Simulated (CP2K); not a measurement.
# CH6MgSi (MgMe(SiH3)) at MNDOD

What is the vertical electron affinity of CH6MgSi (MgMe(SiH3)) at MNDOD? 

The calculation is run with CP2K 2026.2.

2 further runs of the same task are left out: 2 set aside as unsound or not needed.

## Step 1: The system as given

CH6MgSi has 9 atoms, charge 0, and is taken as a singlet. As SMILES, `[CH3][Mg][SiH3]`. The shape comes from GFN2-xTB, which is rough for such elements, and wasn't checked as a minimum.

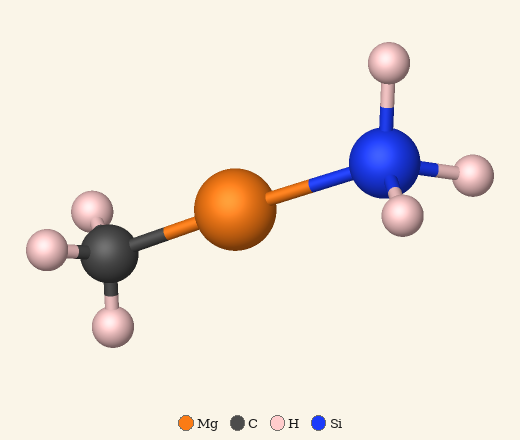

The structure, seen from a chosen angle (magnesium orange, carbon dark grey, hydrogen pink, silicon blue).

## Step 2: Energy and gradient at MNDOD

Contents of mol.inp:

```
&GLOBAL
   PROJECT mol
   RUN_TYPE ENERGY_FORCE
   PRINT_LEVEL MEDIUM
&END
&FORCE_EVAL
   METHOD QUICKSTEP
   &DFT
      CHARGE 0
      MULTIPLICITY 1
      &QS
         METHOD MNDOD
         EPS_DEFAULT 1.0E-10
         &SE
            &COULOMB
               CUTOFF [angstrom] 50
               RC_RANGE [angstrom] 0
            &END
            &EXCHANGE
               CUTOFF [angstrom] 50
               RC_RANGE [angstrom] 0
            &END
         &END
      &END
      &POISSON
         PERIODIC NONE
         POISSON_SOLVER ANALYTIC
      &END
      &SCF
         SCF_GUESS ATOMIC
         EPS_SCF 1.0E-06
         MAX_SCF 80
         &DIAGONALIZATION
            ALGORITHM STANDARD
         &END
         &MIXING
            METHOD DIRECT_P_MIXING
            ALPHA 0.4
         &END
      &END
      &PRINT
         &MOMENTS
            PERIODIC F
            REFERENCE COM
            MAX_MOMENT 1
         &END
         &MO ON
            ENERGIES T
            OCCUPATION_NUMBERS T
            NDIGITS 6
            &EACH
               QS_SCF 0
            &END
            ADD_LAST NUMERIC
         &END
         &HIRSHFELD OFF
         &END
      &END
   &END
   &SUBSYS
      &CELL
         ABC [angstrom] 12.3 12.2 15.8
         PERIODIC NONE
      &END
      &COORD
         Mg     0.024950     0.040740     0.244580
         C      0.000340    -0.005870     2.389920
         H     -0.998060    -0.208700     2.794850
         H      0.323630     0.934480     2.850420
         H      0.653820    -0.781270     2.805860
         Si     0.003240     0.010930    -2.301080
         H      1.292740     0.368750    -2.944860
         H     -0.965780     0.942700    -2.932290
         H     -0.334880    -1.301760    -2.907390
      &END
      &TOPOLOGY
         &CENTER_COORDINATES
         &END
      &END
   &END
   &PRINT
      &FORCES ON
      &END
   &END
&END
```

The run is started by

```
$ OMP_NUM_THREADS=1 cp2k.psmp mol.inp > mol.out
```

The log of the run:

```text
CP2K| version string:                                       CP2K version 2026.2
[...]
 GLOBAL| Method name                                                        CP2K
[...]
 GLOBAL| Run type                                                   ENERGY_FORCE
[...]
                             - Atoms:                                          9
[...]
                             - Spherical basis functions:                     23
[...]
 Number of electrons:                                                         16
[...]
     1 P_Mix/Diag. 0.40E+00    0.0     0.79753903        -7.6200506689 -7.62E+00
[...]
    19 DIIS/Diag.  0.47E-07    0.0     0.00000013       -11.8517793851 -5.95E-12
  *** SCF run converged in    19 steps ***
  Core-core repulsion energy [eV]:                            526.03498189950676
  Core Hamiltonian energy [eV]:                              -452.35650934795819
  Two-electron integral energy [eV]:                         -792.36358156347160
  Electronic energy [eV]:                                    -848.53830012969399
  Total energy [eV]:                                         -322.50331823018723
  Atomic reference energy [eV]:                               323.75356550101066
  Heat of formation [kcal/mol]:                                28.83138927482997
[...]
 SE_DIPOLE| Moment [Debye]         -0.07208953      -0.11354281      -1.67019223
 SE_DIPOLE| Derivative [a.u.]       0.00000000       0.00000000       0.00000000
 ENERGY| Total FORCE_EVAL ( QS ) energy [hartree]            -11.851779385063654
 FORCES| Atomic forces [hartree/bohr]
 FORCES|   Atom     x               y               z               |f|
 FORCES|      1 -1.12640088E-03 -1.95743326E-03  2.25517657E-02   2.26645639E-02
 FORCES|      2  3.60439262E-04  8.97058929E-04 -4.00061523E-02   4.00178317E-02
 FORCES|      3 -1.13959633E-02 -2.02260281E-03 -5.25099362E-03   1.27095175E-02
 FORCES|      4  3.90969961E-03  1.12607739E-02 -4.71837649E-03   1.28200568E-02
 FORCES|      5  7.83261092E-03 -8.78985688E-03 -5.14045375E-03   1.28466199E-02
 FORCES|      6  2.70635167E-05  2.71725923E-04 -1.00100839E-02   1.00138078E-02
 FORCES|      7 -1.62209149E-02 -4.54351853E-03  1.43415044E-02   2.21232997E-02
 FORCES|      8  1.22565203E-02 -1.17396867E-02  1.42626233E-02   2.21690089E-02
 FORCES|      9  4.35694552E-03  1.66235394E-02  1.39701667E-02   2.21470223E-02
 FORCES| Sum     6.93889390E-18 -1.42247325E-16 -2.77555756E-17
 FORCES| Total atomic force                                       1.45095905E-16
[...]
```

Run time: 0.22 s. Hardware: 1 thread of Arm Neoverse V2, shared host.

## Step 3: The doublet anion

Contents of gas.inp:

```
&FORCE_EVAL
 METHOD QS
 &DFT
  CHARGE -1
  MULTIPLICITY 2
  UNRESTRICTED_KOHN_SHAM T
  &QS
   METHOD MNDOD
   EPS_DEFAULT 1.0E-10
   &SE
    &COULOMB
     CUTOFF [angstrom] 50
     RC_RANGE [angstrom] 0
    &END COULOMB
    &EXCHANGE
     CUTOFF [angstrom] 50
     RC_RANGE [angstrom] 0
    &END EXCHANGE
   &END SE
  &END QS
  &POISSON
   PERIODIC NONE
   POISSON_SOLVER ANALYTIC
  &END POISSON
  # SCF settings
  &SCF
   SCF_GUESS ATOMIC
   EPS_SCF 1.0E-06
   MAX_SCF 150
   &DIAGONALIZATION
    ALGORITHM STANDARD
   &END DIAGONALIZATION
   &MIXING
    METHOD DIRECT_P_MIXING
    ALPHA 0.4
   &END MIXING
  &END SCF
  # extra output
  &PRINT
   &MOMENTS
    PERIODIC F
    REFERENCE COM
    MAX_MOMENT 1
   &END MOMENTS
   &MO ON
    ENERGIES T
    OCCUPATION_NUMBERS T
    NDIGITS 6
    &EACH
     QS_SCF 0
    &END EACH
    ADD_LAST NUMERIC
   &END MO
   &HIRSHFELD OFF
   &END HIRSHFELD
  &END PRINT
 &END DFT
 # atoms, cell and kinds
 &SUBSYS
  # box in angstrom
  &CELL
   ABC 12.3 12.2 15.8
   PERIODIC NONE
  &END CELL
  &COORD
   Mg     0.024950     0.040740     0.244580
   C      0.000340    -0.005870     2.389920
   H     -0.998060    -0.208700     2.794850
   H      0.323630     0.934480     2.850420
   H      0.653820    -0.781270     2.805860
   Si     0.003240     0.010930    -2.301080
   H      1.292740     0.368750    -2.944860
   H     -0.965780     0.942700    -2.932290
   H     -0.334880    -1.301760    -2.907390
  &END COORD
  &TOPOLOGY
   &CENTER_COORDINATES
   &END CENTER_COORDINATES
  &END TOPOLOGY
 &END SUBSYS
 # extra output
 &PRINT
  &FORCES ON
  &END FORCES
 &END PRINT
&END FORCE_EVAL

&GLOBAL
 PROJECT_NAME gas
 RUN_TYPE ENERGY_FORCE
 PRINT_LEVEL MEDIUM
&END GLOBAL
```

The run is started by

```
$ OMP_NUM_THREADS=1 cp2k.psmp -i gas.inp -o gas.out
```

The log of the run:

```text
CP2K| version string:                                       CP2K version 2026.2
[...]
 GLOBAL| Method name                                                        CP2K
[...]
 GLOBAL| Run type                                                   ENERGY_FORCE
[...]
                             - Atoms:                                          9
[...]
                             - Spherical basis functions:                     23
[...]
 Number of electrons:                                                          9
[...]
     1 P_Mix/Diag. 0.40E+00    0.0     0.59010577        -7.5847424093 -7.58E+00
[...]
    21 DIIS/Diag.  0.12E-06    0.0     0.00000045       -11.8778046589 -2.42E-12
  *** SCF run converged in    21 steps ***
  Core-core repulsion energy [eV]:                            526.03498189950676
  Core Hamiltonian energy [eV]:                              -468.65465336128597
  Two-electron integral energy [eV]:                         -761.18366097156490
  Electronic energy [eV]:                                    -849.24648384706848
  Total energy [eV]:                                         -323.21150194756171
  Atomic reference energy [eV]:                               323.75356550101066
  Heat of formation [kcal/mol]:                                12.50028349263341
[...]
 SE_DIPOLE| Moment [Debye]          0.01037610       0.02462204      -1.36929030
 SE_DIPOLE| Derivative [a.u.]       0.00000000       0.00000000       0.00000000
 ENERGY| Total FORCE_EVAL ( QS ) energy [hartree]            -11.877804658938370
 FORCES| Atomic forces [hartree/bohr]
 FORCES|   Atom     x               y               z               |f|
 FORCES|      1  4.24007053E-04  6.48383637E-04  1.97500648E-02   1.97652535E-02
 FORCES|      2 -3.15700714E-04 -3.02687497E-04 -2.22264066E-02   2.22307093E-02
 FORCES|      3 -1.31991234E-02 -2.44916240E-03 -1.85739052E-03   1.35523118E-02
 FORCES|      4  4.44478842E-03  1.28607962E-02 -1.58387410E-03   1.36990832E-02
 FORCES|      5  8.94867094E-03 -1.02277323E-02 -1.79596541E-03   1.37080528E-02
 FORCES|      6 -3.27790624E-04 -3.38901157E-04  4.37041958E-03   4.39577843E-03
 FORCES|      7 -1.07023558E-02 -3.05446760E-03  1.45475777E-03   1.12243713E-02
 FORCES|      8  7.96215096E-03 -7.71161893E-03  1.25654977E-03   1.11554396E-02
 FORCES|      9  2.76535319E-03  1.05753901E-02  6.31844643E-04   1.09492137E-02
 FORCES| Sum    -6.24500451E-17 -8.50014503E-17  7.63278329E-17
 FORCES| Total atomic force                                       1.30196746E-16
[...]
```

Run time: 0.24 s. Hardware: 1 thread of Arm Neoverse V2, shared host.

## Step 4: Outcome

Level: MNDOD.

```
                                                  quantity          value
                             singlet CH6MgSi: total energy   -11.85178 Eh
                            singlet CH6MgSi: dipole moment         1.68 D
                              singlet CH6MgSi: HOMO energy       -9.28 eV
singlet CH6MgSi: heat of formation at this unrelaxed shape  28.8 kcal/mol
                 singlet CH6MgSi: largest force on an atom     2.058 eV/Å
                               doublet anion: total energy   -11.87780 Eh
         doublet anion: HOMO energy (highest over α and β)       -0.96 eV
  doublet anion: heat of formation at this unrelaxed shape  12.5 kcal/mol
                   doublet anion: largest force on an atom     1.143 eV/Å
         vertical electron affinity (to the doublet anion)       0.708 eV
```

What this shows: At fixed nuclei the extra electron is bound by 0.71 eV (16.3 kcal/mol). The largest force (singlet CH6MgSi) is 2.06 eV/Å: the shape isn't a stationary point for this species at this level. A minimal valence basis can't be trusted even for the sign of an electron affinity.
